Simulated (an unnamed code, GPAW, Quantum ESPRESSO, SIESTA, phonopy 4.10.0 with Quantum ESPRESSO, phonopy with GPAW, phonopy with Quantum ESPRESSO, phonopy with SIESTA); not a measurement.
# LiZrBr3 (Pm-3m): zone-centre modes from displaced atoms

Is this structure of LiZrBr3 (Pm-3m) stable at the zone centre, and do the programs agree?

Main program and level: Quantum ESPRESSO 7.5; DFT LDA, scalar-relativistic, plane waves, PseudoDojo norm-conserving pseudopotentials (first level).

The structure was built from a prototype and need not be the compound's stable phase.

## 1. The starting structure

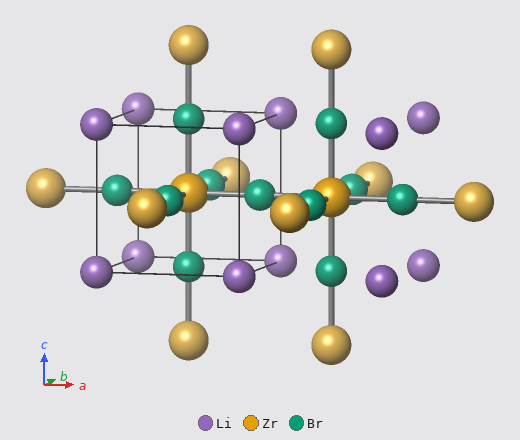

Start, viewed slightly off an axis; lithium purple, zirconium orange, bromine teal. 2×1×1 cells are drawn. Some periodic images of atoms are drawn too.

Structure file:

```cif
data_structure
_symmetry_space_group_name_H-M 'P 1'
_symmetry_Int_Tables_number 1
_cell_length_a 5.0130
_cell_length_b 5.0130
_cell_length_c 5.0130
_cell_angle_alpha 90.000
_cell_angle_beta 90.000
_cell_angle_gamma 90.000
_cell_volume 125.98
loop_
_atom_site_label
_atom_site_type_symbol
_atom_site_fract_x
_atom_site_fract_y
_atom_site_fract_z
_atom_site_occupancy
Li1 Li 0.00000 0.00000 0.00000 1
Zr2 Zr 0.50000 0.50000 0.50000 1
Br3 Br 0.50000 0.00000 0.50000 1
Br4 Br 0.50000 0.50000 0.00000 1
Br5 Br 0.00000 0.50000 0.50000 1
```

## 2. A first look

A cheap run with smearing and empty bands tells whether the crystal has a gap, which sets the smearing width and the k meshes later on.

This step: DFT LDA, scalar-relativistic, plane waves, PAW; PAW set soft_1 (unnamed code).

File input.yaml:

```yaml
crystal:
  lattice:
    - [5.01297, 0.0, 0.0]
    - [0.0, 5.01297, 0.0]
    - [0.0, 0.0, 5.01297]
  atoms:
    - { symbol: Li, position: [0.0, 0.0, 0.0] }
    - { symbol: Zr, position: [0.5, 0.5, 0.5] }
    - { symbol: Br, position: [0.5, 0.0, 0.5] }
    - { symbol: Br, position: [0.5, 0.5, 0.0] }
    - { symbol: Br, position: [0.0, 0.5, 0.5] }
kpoints:
  mp_grid: { grid: [4, 4, 4] }
hamiltonian:
  xc: lda
  pseudopotentials: { kind: paw, paw: { folder: soft_1 }, xc_functional: pbe }
scf:
  occupations: { method: gaussian, width: 0.1 }
output:
  forces: true
  stress: true
  eigenvalues: true
```

Launch:

```sh
$ dft run input.yaml --threads 4 --pin off --max-ram 9216MiB --backend cpu --events-out ev --progress --plain --runs-dir out
```

Numbers of over 12 decimals in the logs are rounded to 6 here.

What it wrote:

```text
Engine: dft, aarch64-unknown-linux-gnu
Pseudopotentials: kind: paw
Pseudopotential: Li, paw, valence charge 3, recommended cutoff 420 eV (normal), soft_1/Li.paw
Pseudopotential: Zr, paw, valence charge 12, recommended cutoff 420 eV (normal), soft_1/Zr.paw
Pseudopotential: Br, paw, valence charge 7, recommended cutoff 420 eV (normal), soft_1/Br.paw
Functional definition: SPW92
  exchange = slater_x
  correlation = pw_c
Crystal: 5 atoms, lattice volume = 125.975 Å³
Basis set: ecut = 420 eV, 2517 PW (Γ)
Bands: 23, of which v1, the nominal top of the filled ones, is band 18 counted from 1 (17 counted from 0)
Symmetry: 48 space group operations
Space group: Pm-3m (ITA 221), of the structure as read, at distance tolerance 5.0e-5 Å
k-points: 10 of 64
Non-local potential: Li, projectors of the file, l = 0: 3, l = 1: 2, l = 2: 1
Non-local potential: Zr, projectors of the file, l = 0: 3, l = 1: 2, l = 2: 2, l = 3: 1
[...]
--- Forces (eV/Å), atoms counted from 1 ---
  atom   1  Li    -0.00000000     0.00000000    -0.00000000
  atom   2  Zr     0.00000000     0.00000000     0.00000000
  atom   3  Br    -0.00000000    -0.00000000     0.00000000
  atom   4  Br     0.00000000     0.00000000     0.00000000
  atom   5  Br    -0.00000000    -0.00000000     0.00000000
  max |Σ_I F_I| component: 5.06e-29 eV/Å
--- Stress (GPa, compression-positive) ---
        8.337044       0.000000       0.000000
        0.000000       8.337044       0.000000
        0.000000       0.000000       8.337044
  P = ⅓ Tr σ = 8.3370 GPa (83.370 kbar)
--- Band table (eV; the first three rows and the last of 10) ---
  k-point 0: bands = [... 14 lower, 3.6002, 3.6002, 3.6002, 6.5818, 6.5818, 6.5818, 7.1001, 8.9564, ... 1 higher]
  k-point 1: bands = [... 14 lower, 2.8164, 3.4610, 3.4610, 6.6228, 7.6391, 7.6391, 7.8032, 8.9668, ... 1 higher]
  k-point 2: bands = [... 14 lower, 2.6630, 3.4397, 3.4397, 6.6653, 8.7911, 8.7911, 8.8582, 8.9755, ... 1 higher]
  k-point 9: bands = [... 14 lower, 4.1124, 4.1124, 4.1124, 7.5998, 9.5309, 9.5309, 9.5309, 11.4783, ... 1 higher]
[key lines of the parts left out:]
SCF converged after 10 iterations
Free energy (F): -12364.615805 eV
Fermi energy:    7.756271 eV
```

It took 0.73 s on 4 threads of Arm Neoverse V2, shared host; peak memory 0.37 GiB; 2.4 s of CPU time.

Numbers from this step:

- pressure: 8.337 GPa
- volume per atom: 25.20 Å³
- gap on the k-mesh: 0 eV

No gap opens on this mesh, so smearing is kept; the start stands at 8.3 GPa.

## 3. Relaxing the cell, Quantum ESPRESSO LDA

A level has its own equilibrium cell, which is sought here; levels that aren't relaxed below take the first one's cell. Plane waves with PseudoDojo NC potentials: the basis doesn't move with the atoms and converges with the cutoff.

This step: DFT LDA, scalar-relativistic, plane waves, PseudoDojo norm-conserving pseudopotentials (Quantum ESPRESSO 7.5).

File relax.py:

```python
import os
import numpy as np
from ase.io import read, write
from ase.calculators.espresso import Espresso, EspressoProfile
from ase.constraints import FixSymmetry
from ase.optimize import BFGS
from ase.filters import FrechetCellFilter

def calculator(label):
    return Espresso(profile=EspressoProfile(command='mpirun -n 4 pw.x -nk 4', pseudo_dir=os.path.abspath('pseudo')), directory=label,
                    pseudopotentials={'Li': 'Li.upf', 'Zr': 'Zr.upf', 'Br': 'Br.upf'}, kpts=(8, 8, 8),
                    input_data=dict(ecutwfc=77.0, ecutrho=308.0, occupations='smearing', smearing='fd', degauss=0.00735, conv_thr=1e-10,
                                    mixing_beta=0.7, electron_maxstep=200, tprnfor=True, tstress=True, disk_io='none'))

atoms = read('POSCAR')
atoms.set_constraint(FixSymmetry(atoms, symprec=1e-3))
atoms.calc = calculator('relax')
opt = BFGS(FrechetCellFilter(atoms), trajectory='relax.traj')
if not opt.run(fmax=0.002, steps=80):
    raise RuntimeError('relaxation not converged')
print('cell', atoms.cell.cellpar().round(4), 'volume per atom', round(atoms.get_volume() / len(atoms), 4))
```

File POSCAR:

```
Li Zr Br
 1.0000000000000000
     5.0129700000000001    0.0000000000000000    0.0000000000000000
     0.0000000000000000    5.0129700000000001    0.0000000000000000
     0.0000000000000000    0.0000000000000000    5.0129700000000001
 Li  Zr  Br 
   1   1   3
Direct
  0.0000000000000000  0.0000000000000000  0.0000000000000000
  0.5000000000000000  0.5000000000000000  0.5000000000000000
  0.5000000000000000  0.0000000000000000  0.5000000000000000
  0.5000000000000000  0.5000000000000000  0.0000000000000000
  0.0000000000000000  0.5000000000000000  0.5000000000000000
```

Launch:

```sh
$ python relax.py
```

What it wrote:

```text
[clock times left out]
Step          Energy          fmax
BFGS:    0    -2865.348799        1.233569
BFGS:    1    -2865.410964        1.117746
BFGS:    2    -2865.723059        0.147886
BFGS:    3    -2865.729663        0.021852
BFGS:    4    -2865.729822        0.000580
cell [ 5.2365  5.2365  5.2365 90.     90.     90.    ] volume per atom 28.7178
```

The steps of the relaxation:

| step | energy less that of the first step (eV) | volume (Å³) |
| --- | --- | --- |
| 1 | 0.0000 | 125.98 |
| 2 | -0.0622 | 127.31 |
| 3 | -0.3743 | 140.99 |
| 4 | -0.3809 | 143.20 |
| 5 | -0.3810 | 143.59 |

| conventional cell, symmetrised | before | after | change |
| --- | --- | --- | --- |
| a (Å) | 5.013 | 5.236 | +4.5 % |
| b (Å) | 5.013 | 5.236 | +4.5 % |
| c (Å) | 5.013 | 5.236 | +4.5 % |
| volume (Å³/atom) | 25.20 | 28.72 | +14.0 % |

The relaxed structure:

```
CELL_PARAMETERS angstrom
5.23649 0.00000 0.00000
0.00000 5.23649 0.00000
0.00000 0.00000 5.23649
ATOMIC_POSITIONS crystal
Li 0.00000 0.00000 0.00000
Zr 0.50000 0.50000 0.50000
Br 0.50000 0.00000 0.50000
Br 0.50000 0.50000 0.00000
Br 0.00000 0.50000 0.50000
```

Numbers from this step:

* volume per atom: 28.72 Å³

The cutoff is raised for this step, since the stress converges more slowly than the forces and a low one would shrink the cell.

## 4. Forces on displaced atoms, Quantum ESPRESSO LDA (own cell)

At the zone centre all cells move alike, so single atoms of the unit cell are moved, by 0.01 Å along the few directions that symmetry leaves unlike.

File forces.py:

```python
import os
import numpy as np
from ase.io import read, write
from ase.calculators.espresso import Espresso, EspressoProfile
from glob import glob

def calculator(label):
    return Espresso(profile=EspressoProfile(command='mpirun -n 4 pw.x -nk 4', pseudo_dir=os.path.abspath('pseudo')), directory=label,
                    pseudopotentials={'Li': 'Li.upf', 'Zr': 'Zr.upf', 'Br': 'Br.upf'}, kpts=(8, 8, 8),
                    input_data=dict(ecutwfc=66.0, ecutrho=264.0, occupations='smearing', smearing='fd', degauss=0.00735, conv_thr=1e-10,
                                    mixing_beta=0.7, electron_maxstep=200, tprnfor=True, tstress=False, disk_io='none'))

forces = []
for name in sorted(glob('POSCAR-*')):
    atoms = read(name, format='vasp')
    atoms.calc = calculator(name.replace('POSCAR', 'disp'))
    forces.append(atoms.get_forces())
    print(name, 'energy', round(atoms.get_potential_energy(), 6), 'eV  largest force', round(float(abs(forces[-1]).max()), 5), 'eV/A', flush=True)
np.save('forces.npy', np.array(forces))
```

File POSCAR:

```
Li Zr Br
 1.0000000000000000
     5.2364914999999996    0.0000000000000000    0.0000000000000000
     0.0000000000000000    5.2364914999999996    0.0000000000000000
     0.0000000000000000    0.0000000000000000    5.2364914999999996
 Li  Zr  Br 
   1   1   3
Direct
  0.0000000000000000  0.0000000000000000  0.0000000000000000
  0.5000000000000000  0.5000000000000000  0.5000000000000000
  0.5000000000000000  0.0000000000000000  0.5000000000000000
  0.5000000000000000  0.5000000000000000  0.0000000000000000
  0.0000000000000000  0.5000000000000000  0.5000000000000000
```

File displace.py:

```python
import phonopy
from phonopy.interface.calculator import read_crystal_structure, write_supercells_with_displacements

cell, info = read_crystal_structure('POSCAR', interface_mode='vasp')
ph = phonopy.Phonopy(cell, supercell_matrix=[1, 1, 1], primitive_matrix='P')
ph.generate_displacements(distance=0.01)
write_supercells_with_displacements('vasp', ph.supercell, ph.supercells_with_displacements)
ph.save('phonopy_disp.yaml')
print(len(ph.supercells_with_displacements), 'displaced supercells of', len(ph.supercell), 'atoms')
```

Launch:

```sh
$ python displace.py
$ python forces.py
```

What it wrote:

```text
POSCAR-001 energy -2865.726924 eV  largest force 0.00587 eV/A
POSCAR-002 energy -2865.726335 eV  largest force 0.11188 eV/A
POSCAR-003 energy -2865.726581 eV  largest force 0.08434 eV/A
```

The largest force components lie between 0.0059 and 0.11 eV/Å.

## 5. Force constants by phonopy, Quantum ESPRESSO LDA (own cell)

Forces over shifts give the constants, symmetry fills in the rest, and the drift of the forces is removed so that the acoustic modes vanish at Γ.

File phonons.py:

```python
import numpy as np
import phonopy

ph = phonopy.load('phonopy_disp.yaml', produce_fc=False, is_nac=False)
f = np.load('forces.npy')
ph.forces = f - f.mean(axis=1, keepdims=True)
ph.produce_force_constants()
ph.symmetrize_force_constants()
ph.run_qpoints([[0, 0, 0]])
print('THz', np.round(ph.qpoints.frequencies[0], 3))
ph.set_irreps([0, 0, 0], degeneracy_tolerance=0.05)
ph.show_irreps()
```

Launch:

```sh
$ python phonons.py
```

What it wrote:

```text
THz [-4.621 -4.621 -4.621 -0.    -0.     0.     1.136  1.136  1.136  2.513
  2.513  2.513  7.963  7.963  7.963]

-------------------------------
  Irreducible representations
-------------------------------
q-point: [0. 0. 0.]
Point group: m-3m
Point group at q-point: m-3m

Original rotation matrices:

     1         2         3         4         5         6
 --------  --------  --------  --------  --------  --------
  1  0  0  -1  0  0   0 -1  0   0  1  0  -1  0  0   1  0  0
  0  1  0   0 -1  0   1  0  0  -1  0  0   0 -1  0   0  1  0
  0  0  1   0  0 -1   0  0  1   0  0 -1   0  0  1   0  0 -1

     7         8         9        10        11        12
 --------  --------  --------  --------  --------  --------
  0  1  0   0 -1  0   1  0  0  -1  0  0   0 -1  0   0  1  0
 -1  0  0   1  0  0   0 -1  0   0  1  0  -1  0  0   1  0  0
  0  0  1   0  0 -1   0  0 -1   0  0  1   0  0 -1   0  0  1

    13        14        15        16        17        18
 --------  --------  --------  --------  --------  --------
 -1  0  0   1  0  0   0  1  0   0 -1  0   0  0  1   0  0 -1
  0  1  0   0 -1  0   1  0  0  -1  0  0   1  0  0  -1  0  0
  0  0 -1   0  0  1   0  0 -1   0  0  1   0  1  0   0 -1  0

    19        20        21        22        23        24
 --------  --------  --------  --------  --------  --------
  0  0  1   0  0 -1   0  0  1   0  0 -1   0  0  1   0  0 -1
  0 -1  0   0  1  0  -1  0  0   1  0  0   0  1  0   0 -1  0
  1  0  0  -1  0  0   0 -1  0   0  1  0  -1  0  0   1  0  0

    25        26        27        28        29        30
 --------  --------  --------  --------  --------  --------
  0  0 -1   0  0  1   0  0 -1   0  0  1   0  0 -1   0  0  1
  1  0  0  -1  0  0   0 -1  0   0  1  0  -1  0  0   1  0  0
  0 -1  0   0  1  0  -1  0  0   1  0  0   0  1  0   0 -1  0

    31        32        33        34        35        36
 --------  --------  --------  --------  --------  --------
  0  0 -1   0  0  1   0  1  0   0 -1  0   1  0  0  -1  0  0
[...]
37        38        39        40        41        42
 --------  --------  --------  --------  --------  --------
[...]
43        44        45        46        47        48
 --------  --------  --------  --------  --------  --------
[...]
Transformation matrix:

 1.000  0.000  0.000
 0.000  1.000  0.000
 0.000  0.000  1.000

Rotation matrices after transformation matrix:

     E         i        C4        S4       C4^2       sgh
 --------  --------  --------  --------  --------  --------
[...]
C4        S4       C4^2       sgh       C2        sgd
 --------  --------  --------  --------  --------  --------
[...]
C4^2       sgh       C2        sgd       C3        S6
 --------  --------  --------  --------  --------  --------
[...]
C2        sgd       C3        S6        C4        S4
 --------  --------  --------  --------  --------  --------
[...]
C3        S6        C2        sgd       C3        S6
 --------  --------  --------  --------  --------  --------
[...]
C4        S4        C3        S6        C4        S4
 --------  --------  --------  --------  --------  --------
[...]
0  1  0   0 -1  0   0  0  1   0  0 -1   0  0  1   0  0 -1
  1  0  0  -1  0  0   1  0  0  -1  0  0   0 -1  0   0  1  0

    C3        S6        C2        sgd       C3        S6
 --------  --------  --------  --------  --------  --------
  0 -1  0   0  1  0  -1  0  0   1  0  0   0 -1  0   0  1  0
  0  0  1   0  0 -1   0  0  1   0  0 -1   0  0 -1   0  0  1
 -1  0  0   1  0  0   0  1  0   0 -1  0   1  0  0  -1  0  0

    C2        sgd       C3        S6        C4        S4
 --------  --------  --------  --------  --------  --------
 -1  0  0   1  0  0   0  1  0   0 -1  0   1  0  0  -1  0  0
  0  0 -1   0  0  1   0  0 -1   0  0  1   0  0 -1   0  0  1
  0 -1  0   0  1  0  -1  0  0   1  0  0   0  1  0   0 -1  0

Character table:

  1 (  -4.621): T1u
    ( 3,   0.0) ( 3, 180.0) ( 1,   0.0) ( 1, 180.0) ( 1, 180.0) ( 1,   0.0)
    ( 1,   0.0) ( 1, 180.0) ( 1, 180.0) ( 1,   0.0) ( 1, 180.0) ( 1,   0.0)
    ( 1, 180.0) ( 1,   0.0) ( 1, 180.0) ( 1,   0.0) ( 0,   0.0) ( 0,   0.0)
    ( 1, 180.0) ( 1,   0.0) ( 0,   0.0) ( 0,   0.0) ( 1,   0.0) ( 1, 180.0)
    ( 0,   0.0) ( 0,   0.0) ( 1, 180.0) ( 1,   0.0) ( 0,   0.0) ( 0,   0.0)
    ( 1,   0.0) ( 1, 180.0) ( 0,   0.0) ( 0,   0.0) ( 1,   0.0) ( 1, 180.0)
    ( 0,   0.0) ( 0,   0.0) ( 1, 180.0) ( 1,   0.0) ( 0,   0.0) ( 0,   0.0)
    ( 1, 180.0) ( 1,   0.0) ( 0,   0.0) ( 0,   0.0) ( 1,   0.0) ( 1, 180.0)

  4 (  -0.000): T1u
    ( 3,   0.0) ( 3, 180.0) ( 1,   0.0) ( 1, 180.0) ( 1, 180.0) ( 1,   0.0)
    ( 1,   0.0) ( 1, 180.0) ( 1, 180.0) ( 1,   0.0) ( 1, 180.0) ( 1,   0.0)
    ( 1, 180.0) ( 1,   0.0) ( 1, 180.0) ( 1,   0.0) ( 0,   0.0) ( 0,   0.0)
    ( 1, 180.0) ( 1,   0.0) ( 0,   0.0) ( 0,   0.0) ( 1,   0.0) ( 1, 180.0)
    ( 0,   0.0) ( 0,   0.0) ( 1, 180.0) ( 1,   0.0) ( 0,   0.0) ( 0,   0.0)
    ( 1,   0.0) ( 1, 180.0) ( 0,   0.0) ( 0,   0.0) ( 1,   0.0) ( 1, 180.0)
    ( 0,   0.0) ( 0,   0.0) ( 1, 180.0) ( 1,   0.0) ( 0,   0.0) ( 0,   0.0)
    ( 1, 180.0) ( 1,   0.0) ( 0,   0.0) ( 0,   0.0) ( 1,   0.0) ( 1, 180.0)

  7 (   1.136): T2u
[...]
10 (   2.513): T1u
[...]
13 (   7.963): T1u
    ( 3,   0.0) ( 3, 180.0) ( 1,   0.0) ( 1, 180.0) ( 1, 180.0) ( 1,   0.0)
    ( 1,   0.0) ( 1, 180.0) ( 1, 180.0) ( 1,   0.0) ( 1, 180.0) ( 1,   0.0)
    ( 1, 180.0) ( 1,   0.0) ( 1, 180.0) ( 1,   0.0) ( 0,   0.0) ( 0,   0.0)
    ( 1, 180.0) ( 1,   0.0) ( 0,   0.0) ( 0,   0.0) ( 1,   0.0) ( 1, 180.0)
    ( 0,   0.0) ( 0,   0.0) ( 1, 180.0) ( 1,   0.0) ( 0,   0.0) ( 0,   0.0)
    ( 1,   0.0) ( 1, 180.0) ( 0,   0.0) ( 0,   0.0) ( 1,   0.0) ( 1, 180.0)
    ( 0,   0.0) ( 0,   0.0) ( 1, 180.0) ( 1,   0.0) ( 0,   0.0) ( 0,   0.0)
    ( 1, 180.0) ( 1,   0.0) ( 0,   0.0) ( 0,   0.0) ( 1,   0.0) ( 1, 180.0)
```

Worked out from the results:

```yaml
highest_optical_zone_centre_mode_no_lo_to_term: 265.6 cm⁻¹
lowest_optical_zone_centre_mode: -154.2 cm⁻¹
```

No LO-TO term; unit eigenvectors of the mass-weighted matrix. Modes at Γ, with each element's share of the kinetic energy (negative means imaginary):

| mode | frequency (cm⁻¹) | symmetry | Li % | Zr % | Br % |
| --- | --- | --- | --- | --- | --- |
| 1 | -154.2 | T1u | 97 | 0 | 3 |
| 2 | -154.2 | T1u | 97 | 0 | 3 |
| 3 | -154.2 | T1u | 97 | 0 | 3 |
| 4 | 0.0 | T1u | 2 | 27 | 71 |
| 5 | 0.0 | T1u | 2 | 27 | 71 |
| 6 | 0.0 | T1u | 2 | 27 | 71 |
| 7 | 37.9 | T2u | 0 | 0 | 100 |
| 8 | 37.9 | T2u | 0 | 0 | 100 |
| 9 | 37.9 | T2u | 0 | 0 | 100 |
| 10 | 83.8 | T1u | 1 | 29 | 71 |
| 11 | 83.8 | T1u | 1 | 29 | 71 |
| 12 | 83.8 | T1u | 1 | 29 | 71 |
| 13 | 265.6 | T1u | 0 | 44 | 56 |
| 14 | 265.6 | T1u | 0 | 44 | 56 |
| 15 | 265.6 | T1u | 0 | 44 | 56 |

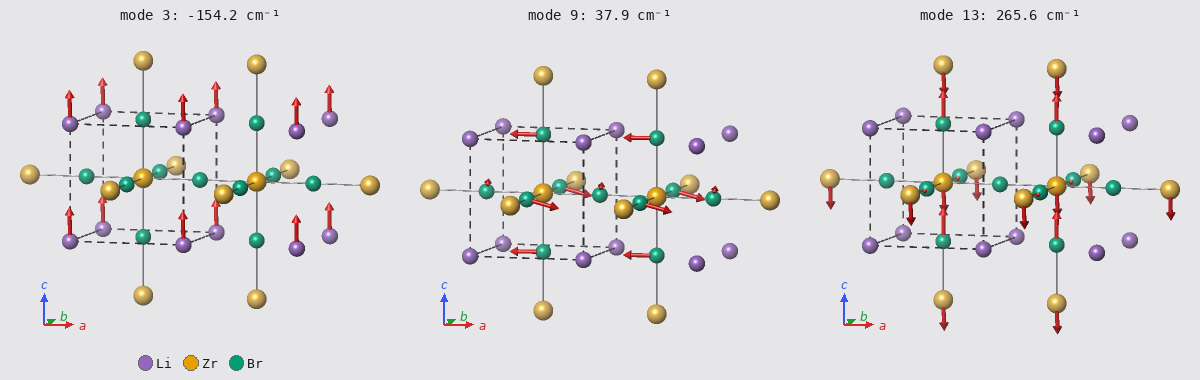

Displacement patterns of modes 3, 9 and 13 at Γ; arrows are exaggerated. 2×1×1 cells are drawn. Some periodic images of atoms are drawn too.

The lowest optical mode at Γ is imaginary, 154i cm⁻¹.

## 6. The level's own cell, SIESTA LDA DZP

A level has its own equilibrium cell, which is sought here; levels that aren't relaxed below take the first one's cell. Strictly confined atomic orbitals (DZP) keep the basis small; forces then carry an error of the basis and a ripple from the real-space grid.

This step: DFT LDA, numerical atomic orbitals (DZP), PseudoDojo norm-conserving pseudopotentials converted to PSML (SIESTA 5.4.2).

File relax.py:

```python
import os
import numpy as np
from ase.io import read, write
from ase.units import Rydberg
from ase.calculators.siesta import Siesta
from ase.calculators.siesta.parameters import Species
from ase.constraints import FixSymmetry
from ase.optimize import BFGS
from ase.filters import FrechetCellFilter

def calculator(label):
    return Siesta(label='siesta', directory=label, command='mpirun -n 4 siesta < PREFIX.fdf > PREFIX.out', xc='PW92', basis_set='DZP',
                  energy_shift=0.02 * Rydberg, mesh_cutoff=800 * Rydberg, spin='non-polarized', pseudo_path=os.path.abspath('pseudo'), symlink_pseudos=True,
                  species=[Species(symbol=e, basis_set='DZP', pseudopotential=e + '.psml') for e in ['Li', 'Zr', 'Br']],
                  fdf_arguments={'kgrid.MonkhorstPack': ['8 0 0 0.0', '0 8 0 0.0', '0 0 8 0.0'], 'SCF.DM.Tolerance': 1e-6, 'MaxSCFIterations': 200, 'SCF.MustConverge': True,
                                 'ElectronicTemperature': '0.1 eV', 'SCF.Mixer.Weight': 0.2, 'SCF.Mixer.History': 8, 'Diag.ParallelOverK': True, 'PAO.Polarization.NonPerturbative': True,
                                 'Grid.CellSampling': ['0.5 0.5 0.0', '0.5 0.0 0.5', '0.0 0.5 0.5']})

atoms = read('POSCAR')
atoms.set_constraint(FixSymmetry(atoms, symprec=1e-3))
atoms.calc = calculator('relax')
opt = BFGS(FrechetCellFilter(atoms), trajectory='relax.traj')
if not opt.run(fmax=0.002, steps=80):
    raise RuntimeError('relaxation not converged')
print('cell', atoms.cell.cellpar().round(4), 'volume per atom', round(atoms.get_volume() / len(atoms), 4))
```

POSCAR is that of step 4.

Launch:

```sh
$ python relax.py
```

What it wrote:

```text
[clock times left out]
Step          Energy          fmax
BFGS:    0    -2861.413159        0.546368
BFGS:    1    -2861.425473        0.503822
BFGS:    2    -2861.490759        0.044639
BFGS:    3    -2861.491220        0.001893
cell [ 5.1403  5.1403  5.1403 90.     90.     90.    ] volume per atom 27.164
```

Relaxation path:

| step | energy less that of the first step (eV) | volume (Å³) |
| --- | --- | --- |
| 1 | 0.0000 | 143.59 |
| 2 | -0.0123 | 142.92 |
| 3 | -0.0776 | 135.21 |
| 4 | -0.0781 | 135.82 |

| conventional cell, symmetrised | before | after | change |
| --- | --- | --- | --- |
| a (Å) | 5.236 | 5.140 | -1.8 % |
| b (Å) | 5.236 | 5.140 | -1.8 % |
| c (Å) | 5.236 | 5.140 | -1.8 % |
| volume (Å³/atom) | 28.72 | 27.16 | -5.4 % |

The relaxed structure:

```
CELL_PARAMETERS angstrom
5.14029 0.00000 0.00000
0.00000 5.14029 0.00000
0.00000 0.00000 5.14029
ATOMIC_POSITIONS crystal
Li 0.00000 0.00000 0.00000
Zr 0.50000 0.50000 0.50000
Br 0.50000 0.00000 0.50000
Br 0.50000 0.50000 0.00000
Br 0.00000 0.50000 0.50000
```

Numbers from this step:

- volume per atom: 27.16 Å³

Its volume is 5.4 % below that of the first level, more than one functional should allow: the basis or the potentials of one of the two are at fault.

[end of part 1 of 2]

[Host names and launcher messages were left out of these logs when they were recorded.]

[Logs are printed without paths, hosts, clocks, repeated set-up lines and the standing remarks that a program may print on its own settings, such as how far it seeks lower states.]

[Hosts, paths, dates, database ids (printed as entryN), source tags and the programs' standing remarks are cut or masked in the printed files.]
